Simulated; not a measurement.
C₂H₅BSi: several calculations on one system

Part 1: Relaxation

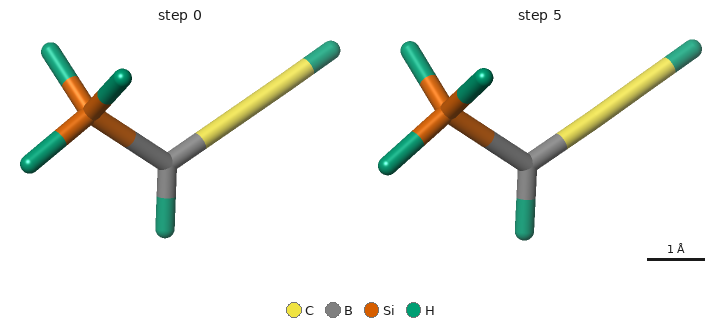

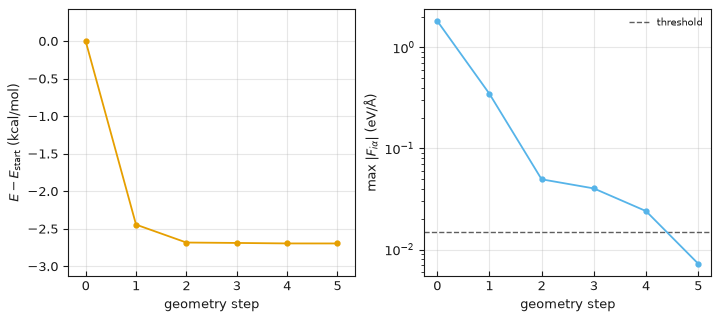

First and last geometry of a relaxation of C$_{2}$H$_{5}$BSi, with the history of the run. Style: stick. Shown at a tilt.

The run was meant to prepare an end point of a later path (torsion) calculation, from a guessed geometry; whether the relaxed structure still is that end point isn't judged here.

Computed with an electronic-structure code, RHF/def2-SVP.

The input:
```yaml
crystal:
  periodic: [false, false, false]
  atoms:
    - { symbol: C, position_ang: [0.25875, 2.51335, -0.26058] }
    - { symbol: C, position_ang: [0.51249, 1.3552, -0.02486] }
    - { symbol: B, position_ang: [0.82055, -0.07492, 0.26913] }
    - { symbol: Si, position_ang: [-0.56735, -1.44567, 0.01839] }
    - { symbol: H, position_ang: [0.02791, 3.51805, -0.47191] }
    - { symbol: H, position_ang: [1.9026, -0.3292, 0.64739] }
    - { symbol: H, position_ang: [-1.04356, -1.52423, -1.37236] }
    - { symbol: H, position_ang: [-0.14365, -2.813, 0.35934] }
    - { symbol: H, position_ang: [-1.76774, -1.19959, 0.83546] }
basis:
  gaussian: { orbitals: def2-SVP }
hamiltonian:
  xc: hf
relax:
  f_tol: 0.015
  max_steps: 40
```

Command:
```bash
dft run input.yaml --threads 1 --pin off --max-ram 2048MiB --backend cpu --events-out ev --progress --plain --runs-dir out
```

> Did the run converge, and what did it change?

It converged. Over 5 geometry steps the energy falls by 2.70 kcal/mol. The largest force component goes from 1.8 to 0.0072 eV/Å. The atom that moves furthest after the best rigid fit is Si4 (0.069 Å). Largest moves by element: Si 0.069 Å, H 0.050 Å, C 0.039 Å, B 0.017 Å. Some distances before and after: B3–Si4 1.967 → 2.048 Å, C2–B3 1.492 → 1.528 Å, B3–H6 1.174 → 1.199 Å, Si4–H7 1.472 → 1.486 Å. Bond angles that change, for instance: H7–Si4–H8 105.2° → 108.3°, B3–Si4–H7 112.7° → 109.7°, H7–Si4–H9 105.6° → 108.4°.

```
step  E − E(0), kcal/mol  largest force component, eV/Å
   0                0.00                         1.8326
   1               -2.44                         0.3481
   2               -2.68                         0.0495
   3               -2.69                         0.0403
   4               -2.69                         0.0240
   5               -2.70                         0.0072
```

Part 2: Relaxation

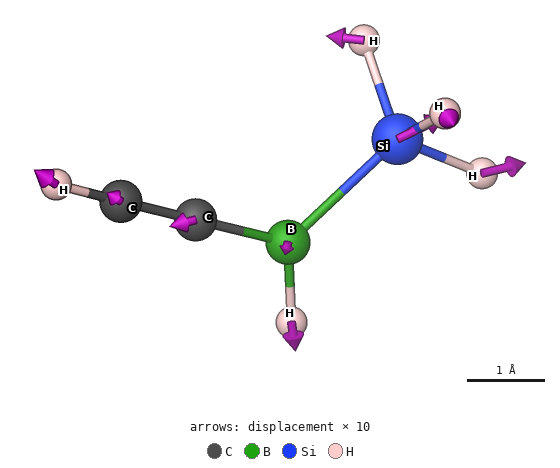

This is a relaxation of C2H5BSi. The starting structure is drawn; purple arrows show the displacements, 10 times their true length. The two geometries are superimposed by the best rigid fit.

The picture is a ball-and-stick view, seen from a free direction.

The run was meant to prepare an end point of a later path (torsion) calculation, from a guessed geometry; whether the relaxed structure still is that end point isn't judged here.

Theory: RHF/def2-SVP. Settings: no spin polarisation; force threshold 0.015 eV/Å; at most 40 steps.

> Describe the change and its energy.

The atom that moves furthest after the best rigid fit is the Si atom (0.070 Å). By element the largest moves are Si 0.070 Å, H 0.067 Å, C 0.038 Å, B 0.019 Å. Some distances before and after: B–Si 1.967 → 2.048 Å, B–C 1.492 → 1.528 Å, B–H 1.174 → 1.199 Å, C–H 1.052 → 1.066 Å. Bond angles that change, for instance: B–Si–H 114.5° → 109.9°, B–Si–H 112.8° → 109.6°, H–Si–H 105.2° → 108.3°. Over 5 geometry steps the energy falls by 2.81 kcal/mol. The largest force component goes from 1.8 to 0.0089 eV/Å.

Part 3: Path

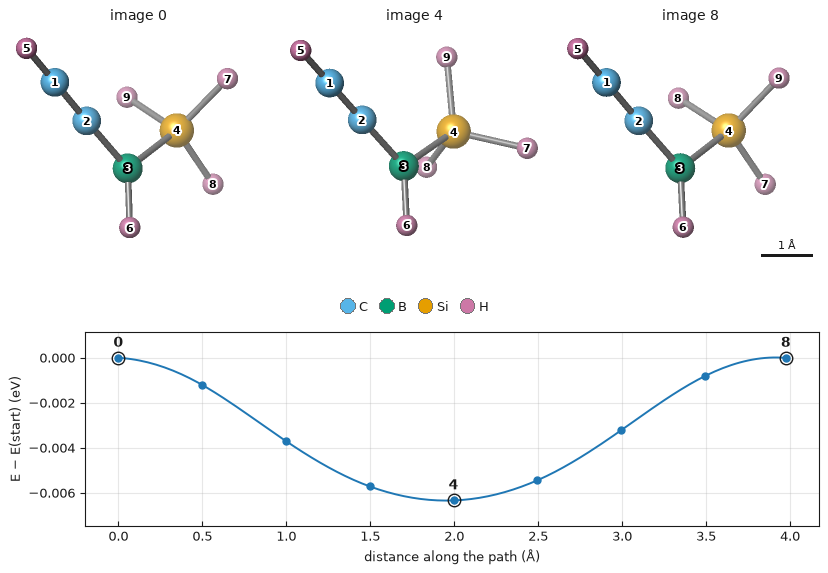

A search for the minimum-energy path of C2H5BSi by the nudged elastic band. Images are numbered from 0 (start) to 8 (end). A ball-and-stick model, seen from a free direction.

The calculation used RHF/def2-SVP.

The input:
```yaml
crystal:
  periodic: [false, false, false]
  atoms:
    - { symbol: C, position_ang: [0.252999, 2.536991, -0.266228] }
    - { symbol: C, position_ang: [0.524853, 1.391851, -0.023719] }
    - { symbol: B, position_ang: [0.836671, -0.074361, 0.274923] }
    - { symbol: Si, position_ang: [-0.609025, -1.5009, 0.013634] }
    - { symbol: H, position_ang: [0.017039, 3.554544, -0.47992] }
    - { symbol: H, position_ang: [1.939417, -0.346399, 0.658041] }
    - { symbol: H, position_ang: [-1.042966, -1.518609, -1.407896] }
    - { symbol: H, position_ang: [-0.129689, -2.859456, 0.371843] }
    - { symbol: H, position_ang: [-1.7893, -1.183671, 0.859322] }
basis:
  gaussian: { orbitals: def2-SVP }
hamiltonian:
  xc: hf
neb:
  order_check: false
  images: 7
  f_tol: 0.03
  max_iterations: 60
  initial_path: idpp
  final_atoms:
    - { symbol: C, position_ang: [0.27720519, 2.53718442, 0.25421133] }
    - { symbol: C, position_ang: [0.5246317, 1.39296359, -0.0165785] }
    - { symbol: B, position_ang: [0.80651314, -0.07204411, -0.34902139] }
    - { symbol: Si, position_ang: [-0.60684268, -1.50234345, 0.03738697] }
    - { symbol: H, position_ang: [0.06291779, 3.5540275, 0.49246842] }
    - { symbol: H, position_ang: [1.86758551, -0.34070766, -0.8379077] }
    - { symbol: H, position_ang: [-0.14220201, -2.86409795, -0.32808302] }
    - { symbol: H, position_ang: [-0.94855125, -1.49788994, 1.48373436] }
    - { symbol: H, position_ang: [-1.84125839, -1.2071024, -0.73621046] }
```

Run as
```bash
dft run input.yaml --threads 1 --pin off --max-ram 2048MiB --backend cpu --events-out ev --progress --plain --runs-dir out
```

Describe the mechanism and the energy profile.

There is no barrier: the inner images dip to −0.006 eV relative to the start, below both ends (the end lies at 0.000 eV), so the ends aren't minima along this motion. The motion is a rotation about the B3–Si4 bond by about 120°. No bond forms or breaks between the ends. The band converged in 5 iterations. The largest component of the band force went from 1.2 to 0.027 eV/Å.

Cost: 83 s on 1 thread of Intel(R) Xeon(R) Processor @ 2.70GHz (shared host), peak memory 0.16 GiB.
